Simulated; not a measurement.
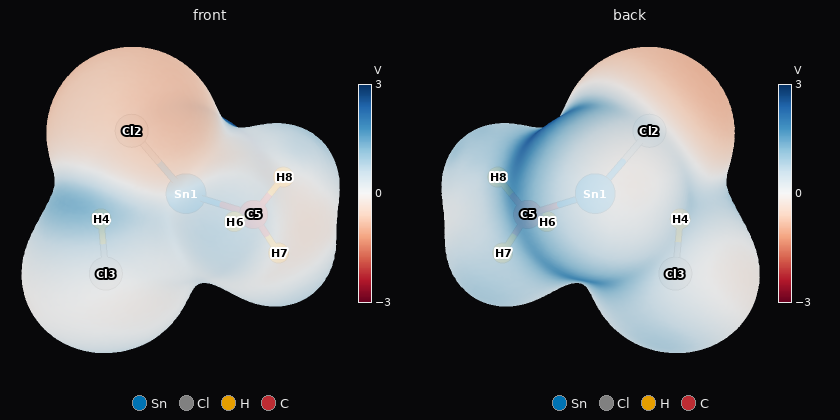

The picture shows: CH₃ClSn···HCl. The electrostatic potential painted on the density surface at 0.002 e/bohr³, seen from the front and from behind; the colour scale runs from red (negative) to blue (positive).

The product side of a reaction path; geometry: PBE0-D4/def2-TZVP; core potentials replace the inner electrons of Sn.

Computed with RKS PBE0-D4/def2-TZVPP.

Input

```
crystal:
  periodic: [false, false, false]
  atoms:
    - {symbol: Sn, position_ang: [-1.237932, -0.768936, 0.391611]}
    - {symbol: Cl, position_ang: [0.478824, -2.213938, -0.626644]}
    - {symbol: Cl, position_ang: [-0.857794, 0.272893, -2.362304]}
    - {symbol: H, position_ang: [-0.075060, -0.754669, -2.104526]}
    - {symbol: C, position_ang: [0.229337, 0.687228, 1.076623]}
    - {symbol: H, position_ang: [0.999647, 0.847207, 0.321109]}
    - {symbol: H, position_ang: [-0.246157, 1.638718, 1.326398]}
    - {symbol: H, position_ang: [0.709135, 0.291496, 1.977733]}
basis:
  gaussian: {orbitals: def2-TZVPP}
hamiltonian: {xc: pbe0, dispersion: d4}
output: {orbitals: {seedname: orbitals}}
```

Launched as:

```sh
dft run in.yaml --threads 4 --pin off --events-out ev --progress --plain --max-ram 9574MiB
```

Question: Which sites attract a positive test charge, and which a negative one?

Answer: A positive charge is drawn to the negative regions and a negative charge to the positive ones. The most negative region (about −0.9 V, or −21 kcal/mol for a unit charge) lies over Cl2, the most positive (about +2.5 V, or +58 kcal/mol for a unit charge) over Sn1. Cl3 shows a σ-hole: about +0.9 V, or +21 kcal/mol for a unit charge at the tip opposite its bond, against about +0.1 V on its flanks.

The PBE0-D4/def2-TZVPP run behind this (8 atoms in its input) took 4.4 s of wall time on 4 threads of Intel Xeon at 2.7 GHz. The host was shared, so the time is rough. The program was a development build.
